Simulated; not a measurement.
A series of calculations on C2H6BNO2

### Relaxation

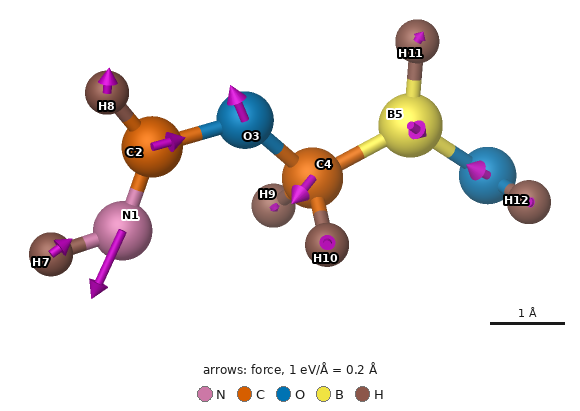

Starting geometry of C₂H₆BNO₂ with the computed forces as purple arrows. Style: ball-and-stick. Shown at a tilt.

The run was meant to prepare an end point of a later path (torsion) calculation, from a guessed geometry; whether the relaxed structure still is that end point isn't judged here.

All numbers below come from an electronic-structure code, RKS PBE-D4/def2-SVP.

The input:
```yaml
crystal:
  periodic: [false, false, false]
  atoms:
    - { symbol: "N", position_ang: [-1.8401, 0.9073, 1.3697] }
    - { symbol: C, position_ang: [-0.933, 0.1974, 1.7923] }
    - { symbol: O, position_ang: [0.0584, -0.235, 0.9291] }
    - { symbol: C, position_ang: [0.2241, 0.1174, -0.4413] }
    - { symbol: B, position_ang: [1.4357, -0.5645, -1.1128] }
    - { symbol: O, position_ang: [1.719, -0.332, -2.5132] }
    - { symbol: H, position_ang: [-2.6196, 1.2758, 2.0041] }
    - { symbol: H, position_ang: [-0.8724, -0.0825, 2.8265] }
    - { symbol: H, position_ang: [0.2207, 1.2266, -0.5089] }
    - { symbol: H, position_ang: [-0.754, -0.2664, -0.936] }
    - { symbol: H, position_ang: [2.158, -1.2121, -0.4193] }
    - { symbol: H, position_ang: [1.2803, -1.0873, -2.956] }
basis:
  gaussian: { orbitals: def2-SVP }
hamiltonian:
  xc: pbe
  dispersion: d4
relax:
  f_tol: 0.015
  max_steps: 40
output:
  orbitals: {}
```

Launched with:
```bash
dft run input.yaml --threads 2 --pin off --max-ram 3072MiB --backend cpu --events-out ev --progress --plain --runs-dir out
```

Question: Is this structure relaxed? If not, where do the atoms go?

Answer: It isn't relaxed: the largest force vector, on N1, is 5.17 eV/Å. The final displacements have little in common with the starting forces (cosine between the two patterns 0.21). The atom that moves furthest after the best rigid fit is H12 (0.87 Å). By element the largest moves are H 0.87 Å, O 0.37 Å, B 0.20 Å, C 0.19 Å, N 0.13 Å. Near-neighbour distances that change, for instance: B5–O6 1.448 → 1.362 Å, N1–C2 1.227 → 1.278 Å, C4–H10 1.161 → 1.116 Å, N1–H7 1.070 → 1.030 Å. Bond angles that change, for instance: C2–N1–H7 122.2° → 109.6°, C2–O3–C4 127.3° → 116.2°, O3–C2–H8 118.6° → 108.9°. Among other motions, groups turn about B5–O6 by about 85°. The energy falls by 136.1 kJ/mol in 16 accepted moves (17 points after the start). The largest force component goes from 4 to 0.014 eV/Å. The line search rejected the trial step at point 7 of the run, counted from 0.

### Relaxation

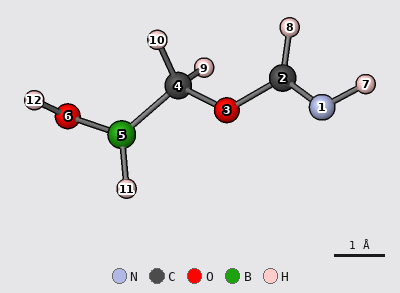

This is the input geometry for a relaxation of C2H6BNO2. The picture is a ball-and-stick view, seen at a tilt.

The run was meant to prepare an end point of a later path (torsion) calculation, from a guessed geometry; whether the relaxed structure still is that end point isn't judged here.

Method: RKS PBE-D4/def2-SVP.

The input:
```yaml
crystal:
  periodic: [false, false, false]
  atoms:
    - { symbol: "N", position_ang: [-1.8401, 0.9073, 1.3697] }
    - { symbol: C, position_ang: [-0.933, 0.1974, 1.7923] }
    - { symbol: O, position_ang: [0.0584, -0.235, 0.9291] }
    - { symbol: C, position_ang: [1.12986, -1.12699, 1.22232] }
    - { symbol: B, position_ang: [2.06746, -1.38247, 0.02253] }
    - { symbol: O, position_ang: [3.22253, -2.24231, 0.17056] }
    - { symbol: H, position_ang: [-2.6196, 1.2758, 2.0041] }
    - { symbol: H, position_ang: [-0.8724, -0.0825, 2.8265] }
    - { symbol: H, position_ang: [0.69358, -2.04442, 1.67275] }
    - { symbol: H, position_ang: [1.7179, -0.57306, 2.05664] }
    - { symbol: H, position_ang: [1.75673, -0.91437, -1.02931] }
    - { symbol: H, position_ang: [3.94483, -1.6107, 0.36644] }
basis:
  gaussian: { orbitals: def2-SVP }
hamiltonian:
  xc: pbe
  dispersion: d4
relax:
  f_tol: 0.015
  max_steps: 40
```

Launched with:
```bash
dft run input.yaml --threads 2 --pin off --max-ram 3072MiB --backend cpu --events-out ev --progress --plain --runs-dir out
```

What does the optimiser find from here?

H12 moves most after the best rigid fit: 0.83 Å. Largest moves by element: H 0.83 Å, O 0.39 Å, B 0.22 Å, C 0.19 Å, N 0.16 Å. Among the contacts that change: B5–O6 1.448 → 1.360 Å, C2–H8 1.073 → 1.120 Å, N1–C2 1.227 → 1.274 Å, C4–H10 1.161 → 1.119 Å. Bond angles that change, for instance: C2–N1–H7 122.2° → 108.9°, C2–O3–C4 127.3° → 116.8°, B5–O6–H12 103.1° → 112.4°. Among other motions, groups turn about B5–O6 by about 85°. The energy falls by 1.341 eV in 23 accepted moves (25 points after the start). The largest force component goes from 3.4 to 0.012 eV/Å. The line search rejected the trial steps at points 7, 20 of the run, counted from 0.

The structure at the end:

```xyz
12

N    -1.9743    0.8484    1.3042
C    -0.9539    0.1936    1.6941
O    -0.0175   -0.1992    0.8012
C     1.0709   -0.9736    1.3090
B     2.1434   -1.2512    0.1799
O     3.1788   -2.0682    0.5125
H    -2.5634    1.0645    2.1214
H    -0.7175   -0.1128    2.7455
H     0.7123   -1.9443    1.7311
H     1.5784   -0.4482    2.1567
H     2.0610   -0.7538   -0.9312
H     3.8081   -2.1865   -0.2207
```

After the run, drawn alike:

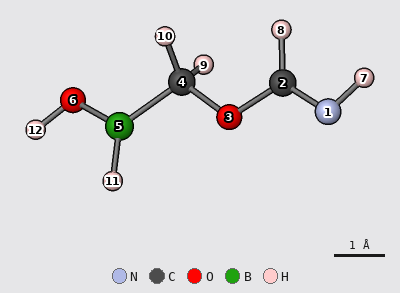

### Path

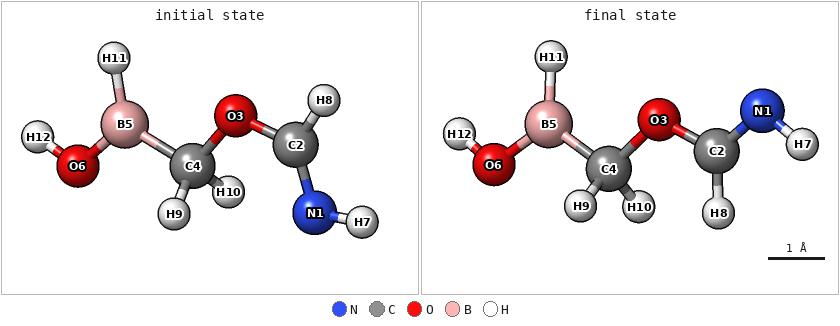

The two relaxed end points of a path for C2H6BNO2. A ball-and-stick model, seen at a tilt.

Theory: RKS PBE-D4/def2-SVP.

Run with 5 movable images; climbing image; force threshold 0.03 eV/Å; iteration limit 60.

Start:
```xyz
12

N    -1.8198    1.0143    1.2858
C    -0.9005    0.2622    1.7579
O     0.0795   -0.2686    1.0065
C     0.0500    0.0544   -0.3958
B     1.2439   -0.6426   -1.1526
O     1.3560   -0.3917   -2.4862
H    -2.4559    1.2994    2.0440
H    -0.7635   -0.0637    2.8135
H     0.0704    1.1614   -0.5311
H    -0.9324   -0.2440   -0.8329
H     2.0389   -1.3795   -0.5869
H     2.1105   -0.8570   -2.8879
```

End:
```xyz
12

N    -1.1863    0.4062    2.7986
C    -1.0976    0.4596    1.5292
O    -0.0153   -0.0538    0.9020
C     0.0337    0.0910   -0.5189
B     1.2869   -0.6629   -1.1217
O     1.5028   -0.5126   -2.4562
H    -2.0770    0.8353    3.0885
H    -1.8488    0.9003    0.8243
H     0.0681    1.1686   -0.8132
H    -0.8901   -0.3205   -0.9980
H     2.0212   -1.3547   -0.4355
H     2.2796   -1.0116   -2.7647
```

> What barrier does the band find between them, and by what path?

Forward barrier 11.7 kcal/mol, backward barrier 6.0 kcal/mol, with image 3 at the top; the reaction energy is +5.7 kcal/mol. The motion is a rotation about the C2–O3 bond by about 185°. No bond forms or breaks between the ends. Bond angles that change up to the highest image, for instance: O3–C2–H8 108.9° → 113.1°, B5–C4–H10 111.1° → 108.6°. The band is converged. At the top, the vibrational analysis gives one imaginary mode (215i cm⁻¹), as a transition state must have.

Energies of the converged images:

```json
{"image": "0", "path (Å)": "0.00", "E (kcal/mol)": "0.0"}
{"image": "1", "path (Å)": "0.92", "E (kcal/mol)": "0.2"}
{"image": "2", "path (Å)": "1.84", "E (kcal/mol)": "4.8"}
{"image": "3", "path (Å)": "2.76", "E (kcal/mol)": "11.7"}
{"image": "4", "path (Å)": "3.67", "E (kcal/mol)": "8.3"}
{"image": "5", "path (Å)": "4.57", "E (kcal/mol)": "5.8"}
{"image": "6", "path (Å)": "5.47", "E (kcal/mol)": "5.7"}
```

The geometry at the top of the path:

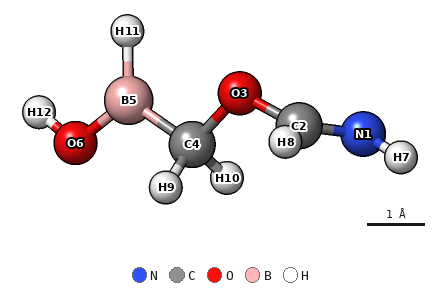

Cost: 2.6 min on 2 threads of Arm Neoverse V2, with other jobs on the host, peak memory 0.15 GiB.
